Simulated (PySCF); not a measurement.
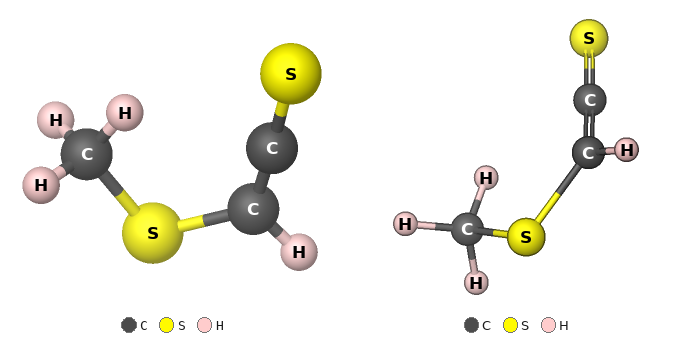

The same structure drawn twice, from different directions.

Computed geometry: GFN2-xTB optimisation. No frequency run is at hand to confirm it as a minimum.

What does the picture show?

The molecule is C3H4S2. SMILES: `CSC=C=S`. It has no ring. Among its groups: thioether. Coordination: 1 C tetrahedral; 1 S bent; 1 C trigonal planar; 1 C linear.

The parts below concern this one geometry. Atoms keep their numbers from picture to picture.

Geometry

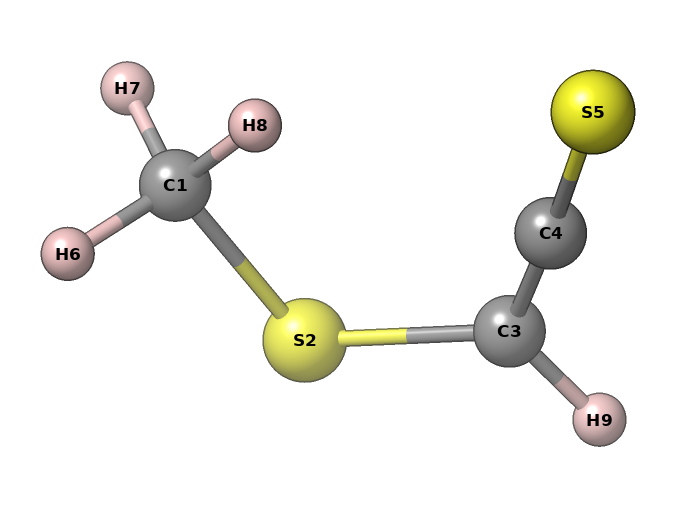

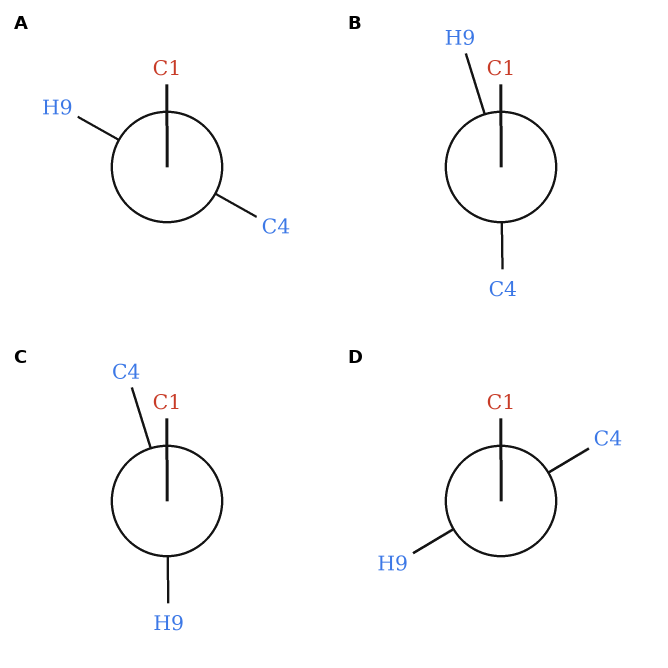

Atoms fade into the background with distance from the viewer. Bonds that would overlap in a projection are set slightly apart. No frequency run is at hand to confirm it as a minimum.

Question: Which Newman projection shows the view along S2–C3, with S2 in front?

Answer: C. The torsion angle C1–S2–C3–C4 is −1°, synperiplanar (eclipsed).

Core levels

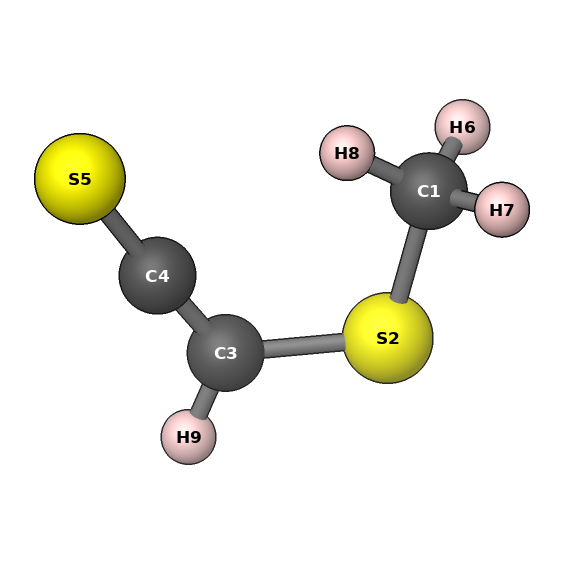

No frequency run is at hand to confirm it as a minimum. Properties computed with delta-SCF UKS SCAN, pcX-2 on the ionised atom, pcseg-1 elsewhere, spin-free X2C (PySCF 2.14.0).

Give the core-electron binding energies (to vacuum; p and d levels without spin–orbit splitting) of C1 1s, S2 1s, S2 2p, C3 1s, C4 1s, S5 1s, S5 2p.

```json
{"atom": "C1", "level": "1s", "binding energy (eV)": "291.5"}
{"atom": "S2", "level": "1s", "binding energy (eV)": "2477.4"}
{"atom": "S2", "level": "2p", "binding energy (eV)": "170.0"}
{"atom": "C3", "level": "1s", "binding energy (eV)": "291.0"}
{"atom": "C4", "level": "1s", "binding energy (eV)": "291.5"}
{"atom": "S5", "level": "1s", "binding energy (eV)": "2477.4"}
{"atom": "S5", "level": "2p", "binding energy (eV)": "170.0"}
```

Dipole moment

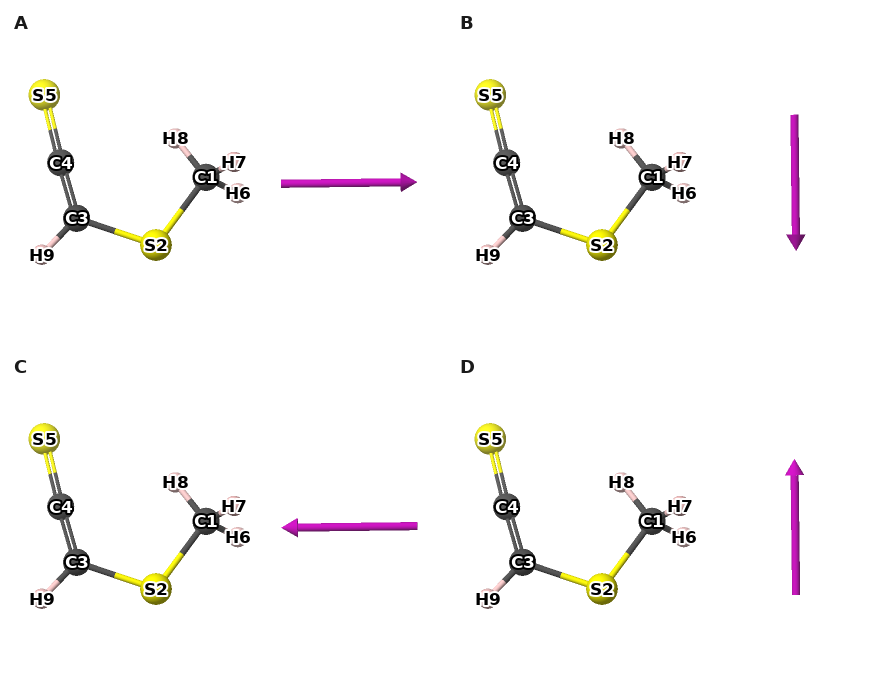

The same molecule four times, each with an arrow. No frequency run is at hand to confirm it as a minimum. Level of theory: PBE0/def2-SVPD, gas phase (PySCF 2.14.0).

Question: Which arrow points along the dipole moment, from the negative to the positive end?

Answer: A. The dipole moment is 0.80 D; it points from the side of S5, H9 to the side of H6, H7 (the outermost atoms at the two ends).

Excitation

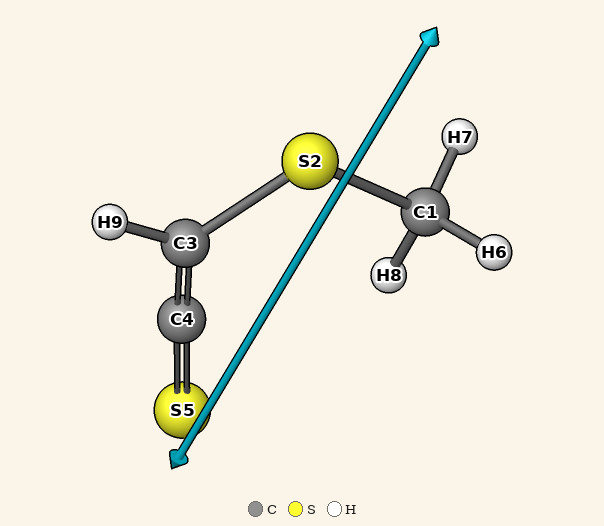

The double arrow shows the direction of the transition dipole to excited singlet state 4 (its length means nothing). No frequency run is at hand to confirm it as a minimum. Level of theory: TDDFT PBE0/def2-SVPD, vertical, gas phase, core orbitals frozen in the response (PySCF 2.14.0).

Question: How is the transition polarised?

Answer: Close to the long direction S2···S5.

Question: Where does the transition lie, and how strong is it?

Answer: 5.12 eV (242 nm), oscillator strength 0.048, mainly HOMO → LUMO+1 (weight 0.66); transition dipole 1.58 D.

Timing: of two timed runs behind this (inputs of 9 atoms), the shorter needed 11 s of wall time and the longer 44 s, on one thread (processor not recorded). Of these: TDDFT PBE0/def2-SVPD, 11 s.
